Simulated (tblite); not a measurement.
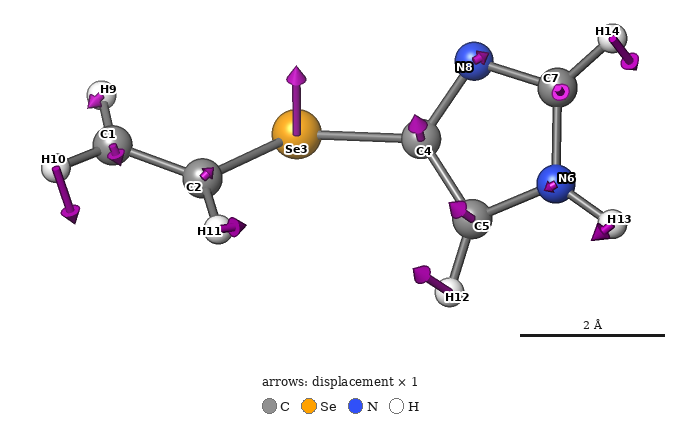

This is a relaxation of C5H6N2Se (charge +1, multiplicity 2). The starting structure is drawn; purple arrows show the displacements, at their true length. The two geometries are superimposed by the best rigid fit.

The picture is a ball-and-stick view, seen from a free direction.

Theory: GFN2-xTB geometry optimisation, gas phase (tblite 0.8.0). 

Q: What did the optimiser do to the structure, and how much energy did it gain?

A: After 81 geometry steps the energy has fallen by 13.6 kcal/mol. Se3 moves most after the best rigid fit: 1.18 Å. Largest moves by element: Se 1.18 Å, H 0.99 Å, C 0.56 Å, N 0.26 Å. Some distances before and after: Se3–C4 1.925 → 1.850 Å, C7–N8 1.356 → 1.293 Å, N6–H13 1.050 → 1.011 Å, C5–N6 1.371 → 1.344 Å. Among the angles between lasting bonds that change: Se3–C4–N8 123.8° → 115.2°, C2–Se3–C4 109.1° → 101.2°, Se3–C2–H11 123.2° → 116.0°. Groups turn about Se3–C4 by about 60°, C2–Se3 by about 35°. The run took 1.9 s on 1 thread of Intel(R) Xeon(R) Platinum 8259CL CPU @ 2.50GHz, on a shared host.
